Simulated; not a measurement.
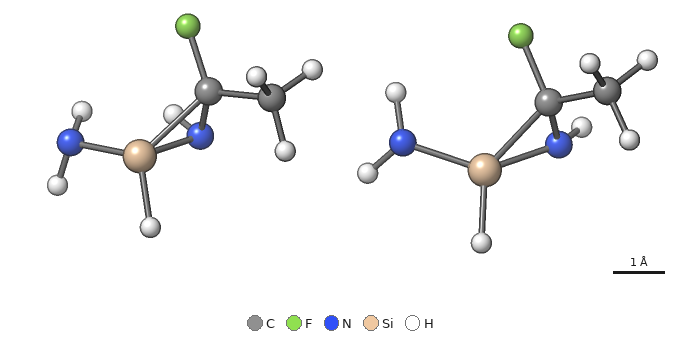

Two geometries of C2H7FN2Si, drawn at one scale. One is the start of a relaxation, the other its converged end. Style: ball-and-stick. Shown at a tilt.

Method: RKS BLYP-D4/6-31G* in the program. (no spin polarisation; force threshold 0.015 eV/Å; at most 40 steps)

Which of the two is the end point?

Answer. The right one is the relaxed one. The run was meant to prepare an end point of a later path (inversion) calculation, from a guessed geometry; whether the relaxed structure still is that end point isn't judged here. The energy falls by 168.0 kJ/mol in 14 geometry steps. The largest force component goes from 4.4 to 0.0055 eV/Å. The atom that moves furthest after the best rigid fit is an H atom (1.38 Å). By element the largest moves are H 1.38 Å, Si 0.56 Å, N 0.41 Å, F 0.26 Å, C 0.22 Å. Among the contacts that change: C–F 1.369 → 1.453 Å, H–N 0.970 → 1.025 Å, C–H 1.056 → 1.106 Å, C–H 1.138 → 1.102 Å. Bond angles that change, for instance: Si–N–H 103.4° → 148.1°, N–Si–N 95.9° → 127.4°, C–C–Si 120.8° → 138.0°. The run took 52 s on 2 threads of Intel(R) Xeon(R) Platinum 8259CL CPU @ 2.50GHz (Skylake/Cascade Lake), with other jobs on the host, peak memory 0.17 GiB.
